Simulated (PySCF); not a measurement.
**Run report: C2H5AsGe, excited-state calculation**

The run: excited-state calculation of C2H5AsGe, SMILES C#[C][GeH2][AsH2]. Method and program: TDDFT PBE0/def2-SVPD, vertical, gas phase, core orbitals frozen in the response (PySCF 2.14.0).

The geometry comes from this level: GFN2-xTB.

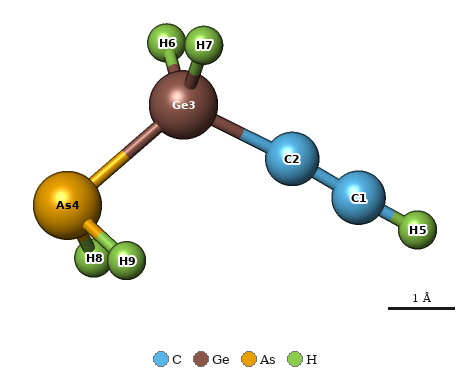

Fig. 1: The structure (ball-and-stick view, seen at a tilt; atoms are numbered from 1 in the order of the input). Sticks mark near contacts. Bond lengths as drawn: As–Ge 2.39 Å, As–H 1.50 Å, C–C 1.20 Å, C–Ge 1.91 Å, C–H 1.05 Å and Ge–H 1.52 Å.

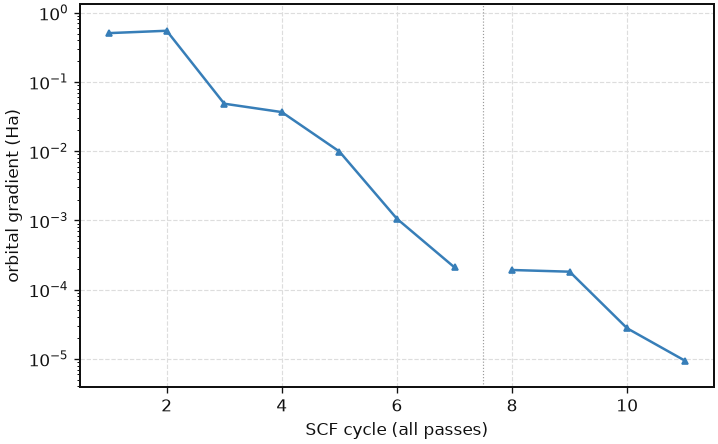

Fig. 2: Convergence of the self-consistent field: orbital gradient against the SCF cycle. The dotted line marks the change from a coarse to the final integration grid. The first 7 cycles use a coarse grid, the final grid takes over at cycle 8, and the field converges after 11 cycles in all.

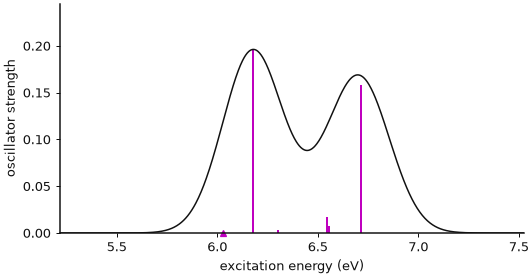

Fig. 3: Computed excitations as sticks (degenerate states added up, dark ones marked on the axis), with a Gaussian envelope of 0.35 eV full width at half maximum, scaled to the tallest. Of the 6 states the lowest lies at 6.03 eV (f = 0.000); the strongest line is at 6.18 eV, or 201 nm (f = 0.196).

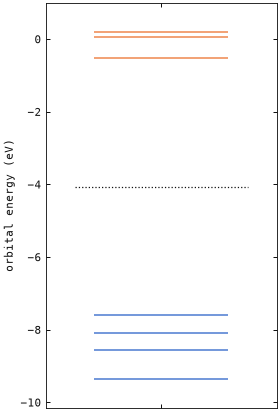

Fig. 4: Orbital energies near the frontier; the dotted line parts filled from empty levels, and levels within 0.02 eV of each other stand side by side. Highest filled −7.61 eV, lowest empty −0.51 eV, 7.10 eV apart.

The input that produced these results follows, with the program's output.

## Input file
```
{"job": {"kind": "uv", "xc": "PBE0", "basis": "def2-SVPD", "nstates": 6, "ntriplets": 2}, "charge": 0, "multiplicity": 1}
C      2.336193    -0.305081     0.039437
C      1.251188     0.208304    -0.041200
Ge    -0.519500     0.908697    -0.145572
As    -2.231731    -0.731364     0.123900
H      3.298634    -0.728896     0.102703
H     -0.565333     1.637757    -1.474446
H     -0.555887     2.016463     0.889228
H     -1.506005    -1.663946    -0.802540
H     -1.493998    -1.335943     1.283311
```

The first line tells a small driver script what to run in PySCF; the rest is the geometry in Å.

Launch command:
```bash
OMP_NUM_THREADS=1 python <driver script> task.json out
```

## What the program printed
```
coarse grid: 37472 points
cycle   1  E = -4390.7612769845  dE = -1.067e+00  |g| = 5.074e-01  |ddm| = 6.317e+00
cycle   2  E = -4390.7531964063  dE =  8.081e-03  |g| = 5.487e-01  |ddm| = 1.598e+00
cycle   3  E = -4390.8038381014  dE = -5.064e-02  |g| = 4.849e-02  |ddm| = 7.346e-01
cycle   4  E = -4390.8040323913  dE = -1.943e-04  |g| = 3.667e-02  |ddm| = 1.041e-01
cycle   5  E = -4390.8043585558  dE = -3.262e-04  |g| = 9.885e-03  |ddm| = 5.058e-02
cycle   6  E = -4390.8043835149  dE = -2.496e-05  |g| = 1.056e-03  |ddm| = 1.847e-02
cycle   7  E = -4390.8043839435  dE = -4.286e-07  |g| = 2.095e-04  |ddm| = 3.112e-03
final grid: 75392 points
cycle   8  E = -4390.8043688865  dE = -3.404e-08  |g| = 1.921e-04  |ddm| = 5.118e-03
cycle   9  E = -4390.8043688881  dE = -1.638e-09  |g| = 1.816e-04  |ddm| = 6.537e-04
cycle  10  E = -4390.8043688962  dE = -8.128e-09  |g| = 2.759e-05  |ddm| = 2.942e-04
cycle  11  E = -4390.8043688964  dE = -1.482e-10  |g| = 9.436e-06  |ddm| = 3.957e-05
converged SCF energy = -4390.8043688964

Static polarisability (au): isotropic 86.082, principal 66.957 81.961 109.327

Singlet excitations
state   eV       nm        f      main configurations
  1   6.0273    205.7   0.00002   H-1->L 0.73
  2   6.1753    200.8   0.19623   H->L 0.73, H-1->L+3 0.11
  3   6.3037    196.7   0.00365   H->L+3 0.49, H->L+2 0.23, H-1->L 0.10
  4   6.5466    189.4   0.01710   H->L+1 0.86
  5   6.5569    189.1   0.00766   H->L+2 0.68, H->L+3 0.27
  6   6.7144    184.7   0.15771   H-2->L 0.45, H-1->L+3 0.14, H->L+4 0.13

Triplet excitations (Tamm-Dancoff, eV): 4.8840 5.2981
```

## Results in brief

| quantity | value |
| --- | --- |
| outcome | converged |
| total energy | −4390.804369 hartree |
| HOMO | −7.61 eV |
| LUMO | −0.51 eV |
| dipole moment | 0.56 D |
| mean polarisability | 86.08 a.u. |
| lowest singlet excitation | 6.03 eV |
| hardware | 1 CPU thread, shared host |
| wall time | 16 s |
| peak memory | 0.68 GiB |

## Remarks

Spin–orbit coupling is left out, which matters for the heavy atoms.

Hardware used: one thread of Arm Neoverse V1. The machine was shared with other jobs.
